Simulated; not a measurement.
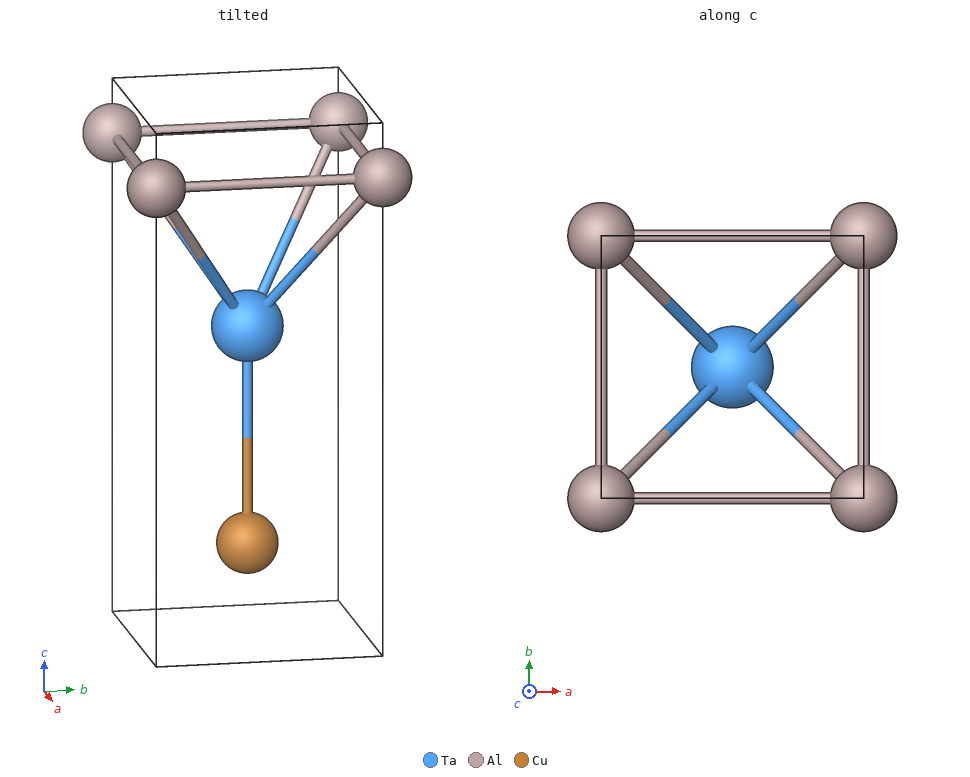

The crystal in a ball-and-stick representation, seen slightly off an axis and along the c axis. Thin lines show the conventional unit cell, with boundary atoms drawn in all their periodic places. Cell: a = 2.73 Å, b = 2.73 Å, c = 6.53 Å, α = 90.00°, β = 90.00°, γ = 90.00°.

Its origin is a random cell made by a generator, so it need not be a real form of the compound. Earlier steps of the study may have refined or changed the cell and positions. It was the input of a calculation with the program.

**What is this?**

Its composition is TaAlCu. Space group P4mm (No. 99), lattice primitive tetragonal. Atoms per cell: 3 (1 Ta, 1 Al, 1 Cu). The neighbours of Ta are four Ta, four Al and one Cu (about 2.7 Å to Ta, 2.8 Å to Al, 2.7 Å to Cu). Each Al has four Ta, four Al and four Cu in a distorted cuboctahedral arrangement (about 2.8 Å to Ta, 2.7 Å to Al, 2.6 Å to Cu). Each Cu has four Al, four Cu and one Ta (about 2.6 Å to Al, 2.7 Å to Cu, 2.7 Å to Ta). The bonds build a three-dimensional framework.

The numbers come from DFT PBE, scalar-relativistic, plane waves, PAW, using plane waves to 420 eV, Brillouin-zone sampling on a 16×16×8 mesh, Gaussian smearing of 0.1 eV, no spin polarisation.

**What is the band gap, if any?**

A metal: bands cross the Fermi level.

**How charged are the atoms, by the Bader scheme?**

Ta -0.17 e; Al +0.80 e; Cu -0.63 e.

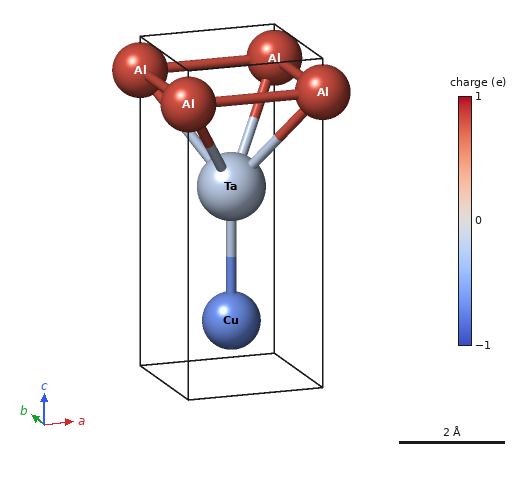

The atoms coloured by those charges. The run's cell of 3 atoms is drawn.

**Does this geometry sit at a stationary point of the energy?**

Yes. All forces vanish to within 0.01 eV/Å. The pressure is 0.0 GPa, close to zero.

The PBE single point behind this (3 atoms in its input) took 89 s on one thread of Intel Xeon at 2.7 GHz, with a peak memory of 0.61 GiB. The command was `dft run input.yaml --threads 1 --pin off --max-ram 2560MiB --backend cpu --events-out ev --progress --plain --runs-dir out`. The host was shared with other jobs. The program was a development build.
